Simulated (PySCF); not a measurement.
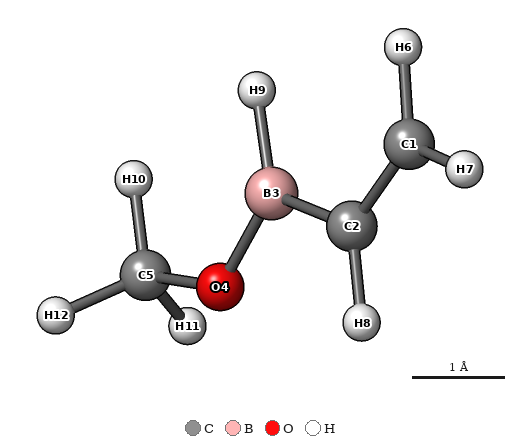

Fig. 1: The input geometry of run A (ball-and-stick view, seen at a tilt; atoms are numbered from 1 in the order of the input). Bond lengths as drawn: B–C 1.56 Å, B–H 1.18 Å, B–O 1.33 Å, C–C 1.33 Å, C–H 1.08 to 1.09 Å and C–O 1.40 Å.

**C₃H₇BO: a changed input and its effect**

System: C₃H₇BO.
Method of run A: GIAO PBE0/pcSseg-1 NMR shielding, non-relativistic, gas phase (PySCF 2.14.0).

The geometry comes from this level: GFN2-xTB. Text and figures count atoms from 1; the logs count them from 0 in places.

## Input file, run A
```
{"job": {"kind": "nmr", "xc": "PBE0", "basis": "pcSseg-1", "pop": false}, "charge": 0, "multiplicity": 1}
C     -2.514828     0.684100    -0.138032
C     -1.355517     0.247610    -0.618330
B     -0.039498     0.136572     0.215797
O      1.037843    -0.321536    -0.419579
C      2.300656    -0.488208     0.164608
H     -2.612965     0.996718     0.889613
H     -3.411141     0.750993    -0.736445
H     -1.320141    -0.052418    -1.659749
H     -0.003042     0.445700     1.358720
H      2.303706    -0.195612     1.218815
H      2.591562    -1.538480     0.080420
H      3.024562     0.121864    -0.381865
```

The first line tells a small driver script what to run in PySCF; the rest is the geometry in Å.

Launched with:
```bash
OMP_NUM_THREADS=1 python <driver script> task.json out
```

Hardware: 1 CPU thread, shared host.

## Output (run A)
```
coarse grid: 9776 points
cycle   1  E = -218.2201859364  dE =  4.657e-01  |g| = 5.696e-01  |ddm| = 2.854e+00
cycle   2  E = -218.1372356192  dE =  8.295e-02  |g| = 8.788e-01  |ddm| = 1.174e+00
cycle   3  E = -218.2838525238  dE = -1.466e-01  |g| = 1.126e-01  |ddm| = 7.928e-01
cycle   4  E = -218.2865711993  dE = -2.719e-03  |g| = 2.862e-02  |ddm| = 9.808e-02
cycle   5  E = -218.2867702907  dE = -1.991e-04  |g| = 8.026e-03  |ddm| = 2.509e-02
cycle   6  E = -218.2867842204  dE = -1.393e-05  |g| = 3.778e-03  |ddm| = 8.746e-03
cycle   7  E = -218.2867878415  dE = -3.621e-06  |g| = 6.469e-04  |ddm| = 2.999e-03
final grid: 93648 points
cycle   8  E = -218.3261898320  dE = -2.161e-05  |g| = 1.034e-02  |ddm| = 1.861e-02
cycle   9  E = -218.3261677761  dE =  2.206e-05  |g| = 1.533e-02  |ddm| = 1.488e-02
cycle  10  E = -218.3262111119  dE = -4.334e-05  |g| = 1.677e-03  |ddm| = 9.458e-03
cycle  11  E = -218.3262117407  dE = -6.288e-07  |g| = 1.705e-04  |ddm| = 1.499e-03
cycle  12  E = -218.3262117454  dE = -4.661e-09  |g| = 9.499e-05  |ddm| = 1.697e-04
cycle  13  E = -218.3262117473  dE = -1.950e-09  |g| = 3.551e-05  |ddm| = 8.055e-05
cycle  14  E = -218.3262117476  dE = -3.387e-10  |g| = 5.629e-06  |ddm| = 3.574e-05
converged SCF energy = -218.3262117476

GIAO shielding tensors (ppm)
atom      isotropic    diamagn.    paramagn.     s11        s22        s33       span
  0 C       37.053     254.280    -217.227    -92.908     38.611    165.457    258.365
  1 C       37.245     259.130    -221.885    -83.608     24.380    170.962    254.570
  2 B       58.726     195.586    -136.860     42.440     46.912     86.825     44.385
  3 O      151.885     396.053    -244.168    -73.106    175.102    353.659    426.765
  4 C      124.101     242.587    -118.486     89.595    100.778    181.929     92.335
  5 H       25.316      31.678      -6.362     21.607     25.571     28.770      7.163
  6 H       25.080      28.928      -3.848     21.909     25.136     28.195      6.286
  7 H       25.136      32.682      -7.546     21.435     25.070     28.904      7.469
  8 H       26.639      32.706      -6.067     25.715     26.180     28.022      2.307
  9 H       27.600      28.675      -1.075     25.076     26.261     31.462      6.386
 10 H       27.362      27.764      -0.402     23.948     25.525     32.611      8.663
 11 H       27.361      27.652      -0.292     23.947     25.524     32.611      8.664
```

For run B the input was changed thus:
```diff
-C     -2.514828     0.684100    -0.138032
-C     -1.355517     0.247610    -0.618330
-B     -0.039498     0.136572     0.215797
-O      1.037843    -0.321536    -0.419579
-C      2.300656    -0.488208     0.164608
-H     -2.612965     0.996718     0.889613
-H     -3.411141     0.750993    -0.736445
-H     -1.320141    -0.052418    -1.659749
-H     -0.003042     0.445700     1.358720
-H      2.303706    -0.195612     1.218815
-H      2.591562    -1.538480     0.080420
-H      3.024562     0.121864    -0.381865
+C     -2.235060     0.553802    -0.418934
+C     -0.960068     0.184653    -0.353576
+B     -0.015550     0.536918     0.847875
+O      1.264826     0.180225     0.945326
+C      1.975518    -0.568705    -0.011504
+H     -2.690574     1.127979     0.371923
+H     -2.877850     0.306174    -1.251083
+H     -0.570411    -0.392135    -1.187636
+H     -0.407578     1.160305     1.762362
+H      2.993430    -0.699689     0.359732
+H      1.519259    -1.551023    -0.158671
+H      2.009104    -0.046766    -0.971352
```

Predict how the results change.

With the same method and basis, run B lies 2.2 kcal/mol higher. The HOMO goes from −7.79 to −8.05 eV. The LUMO goes from −0.89 to −1.12 eV. The dipole moment goes from 1.18 to 2.00 D. Of all shieldings, the largest change is that of O4, by +21.0 ppm. The SCF takes 13 iterations against 14.

## Output (run B)
```
coarse grid: 9776 points
cycle   1  E = -218.2168063948  dE =  4.591e-01  |g| = 5.697e-01  |ddm| = 2.861e+00
cycle   2  E = -218.1431133101  dE =  7.369e-02  |g| = 8.581e-01  |ddm| = 1.032e+00
cycle   3  E = -218.2802597871  dE = -1.371e-01  |g| = 1.111e-01  |ddm| = 6.725e-01
cycle   4  E = -218.2828502278  dE = -2.590e-03  |g| = 2.694e-02  |ddm| = 9.582e-02
cycle   5  E = -218.2830308040  dE = -1.806e-04  |g| = 6.225e-03  |ddm| = 2.454e-02
cycle   6  E = -218.2830398344  dE = -9.030e-06  |g| = 2.407e-03  |ddm| = 6.685e-03
final grid: 93648 points
cycle   7  E = -218.3227466682  dE = -2.475e-05  |g| = 1.046e-02  |ddm| = 2.336e-02
cycle   8  E = -218.3227181882  dE =  2.848e-05  |g| = 1.587e-02  |ddm| = 1.585e-02
cycle   9  E = -218.3227697259  dE = -5.154e-05  |g| = 1.670e-03  |ddm| = 1.032e-02
cycle  10  E = -218.3227703918  dE = -6.659e-07  |g| = 1.600e-04  |ddm| = 1.418e-03
cycle  11  E = -218.3227703963  dE = -4.571e-09  |g| = 8.982e-05  |ddm| = 1.863e-04
cycle  12  E = -218.3227703979  dE = -1.537e-09  |g| = 3.313e-05  |ddm| = 7.346e-05
cycle  13  E = -218.3227703982  dE = -2.776e-10  |g| = 6.922e-06  |ddm| = 2.904e-05
converged SCF energy = -218.3227703982

GIAO shielding tensors (ppm)
atom      isotropic    diamagn.    paramagn.     s11        s22        s33       span
  0 C       33.585     253.555    -219.971    -95.844     31.168    165.431    261.275
  1 C       45.080     261.640    -216.559    -77.415     28.417    184.239    261.654
  2 B       59.274     195.096    -135.822     36.030     48.607     93.186     57.156
  3 O      172.931     390.817    -217.886     -5.266    152.789    371.271    376.537
  4 C      131.365     245.741    -114.376    106.346    106.737    181.011     74.665
  5 H       25.152      30.704      -5.552     21.405     25.493     28.557      7.153
  6 H       24.896      29.700      -4.804     21.507     25.066     28.115      6.608
  7 H       25.050      34.750      -9.701     20.922     24.631     29.595      8.673
  8 H       26.796      31.234      -4.438     25.111     27.429     27.847      2.736
  9 H       27.509      27.675      -0.166     23.799     26.328     32.400      8.601
 10 H       27.646      30.350      -2.704     24.483     25.934     32.521      8.038
 11 H       27.647      30.196      -2.549     24.491     25.910     32.541      8.051
```

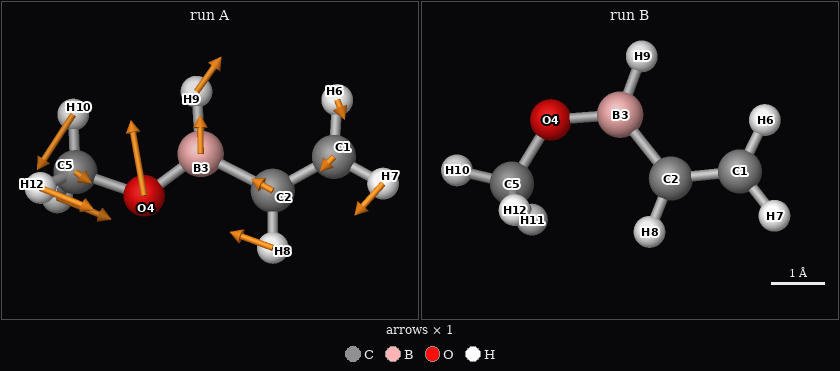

Fig. 2: The two input geometries at one scale (ball-and-stick view, seen at a tilt). The orange arrows on the first give the shifts of the atoms after the best rigid fit, at true length. The atom that moves furthest after the best rigid fit is O4 (1.46 Å). Largest moves by element: O 1.46 Å, H 1.26 Å, B 0.74 Å, C 0.48 Å. Among the contacts that change: B3–H9 1.185 → 1.174 Å, O4–C5 1.401 → 1.408 Å, C2–B3 1.562 → 1.568 Å.

## The two runs side by side

```csv
quantity,run A,run B
outcome,converged,converged
total energy (hartree),−218.326212,−218.322770
HOMO (eV),−7.79,−8.05
LUMO (eV),−0.89,−1.12
dipole moment (D),1.18,2.00
shielding of C1 (ppm),37.1,33.6
shielding of C2 (ppm),37.2,45.1
shielding of B3 (ppm),58.7,59.3
shielding of O4 (ppm),151.9,172.9
shielding of C5 (ppm),124.1,131.4
shielding of H11 (ppm),27.4,27.6
shielding of H12 (ppm),27.4,27.6
SCF iterations,14,13
basis functions,120,120
wall time (shared host),5.4 s,5.5 s
```

Hardware for the timed runs behind this: one thread of Arm Neoverse V2. The machines were shared with other jobs.
